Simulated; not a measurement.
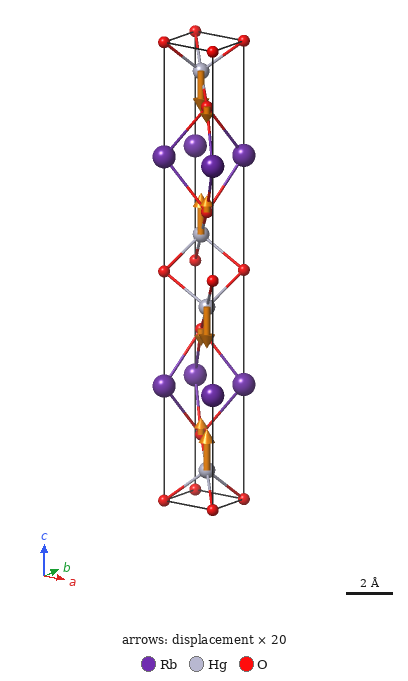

This is a relaxation of crystalline RbHg2O3 (built on the MAX phase (312) type) (coarse preliminary run). The starting structure is drawn; orange arrows show the displacements (the part carried along by the change of the cell is left out), 20 times their true length.

The picture is a ball-and-stick view of the cell of the calculation, seen slightly off an axis.

Case: MAX phase (312) type (P6_3/mmc, No. 194).

All numbers below come from DFT PBE, scalar-relativistic, plane waves, PAW. (plane-wave cutoff 420 eV; k-point mesh 6 × 6 × 1; occupations gaussian; smearing width 0.1 eV; no spin polarisation; cell and atoms relaxed; force threshold 0.04 eV/Å; at most 70 steps)

Which element moves most?

Mercury: up to 0.093 Å, against 0.038 Å for oxygen.

Describe the change and its energy.

After 3 accepted moves (4 points after the start) the energy has fallen by 98.6 meV per atom. The largest force component goes from 0.57 to 0.038 eV/Å. The pressure goes from −6.23 to −0.27 GPa. The SCF was repeated once at an unchanged geometry on a basis and grid sized afresh for the cell, which shifted the energy by 1.7 meV per atom at most. The largest moves relative to the cell, 0.093 Å, are those of Hg atoms. Largest moves by element: Hg 0.093 Å, O 0.038 Å. Rb stays in place. The volume changes by −11.3 %, with a = b 3.553 → 3.582 Å (+0.8 %), c 20.485 → 17.883 Å (−12.7 %). Some distances before and after: O–Rb 3.124 → 2.890 Å, Hg–O 2.423 → 2.329 Å, Hg–O 2.526 → 2.486 Å, Rb–Rb 3.553 → 3.582 Å. Among the angles between lasting bonds that change: O–Rb–O 97.9° → 88.6°, O–Rb–O 69.3° → 76.6°, Rb–O–Rb 69.3° → 76.6°. The space group stays P6_3/mmc (No. 194). The run took 36 s on 1 thread of Arm Neoverse V2, on a shared host, peak memory 0.5 GiB.
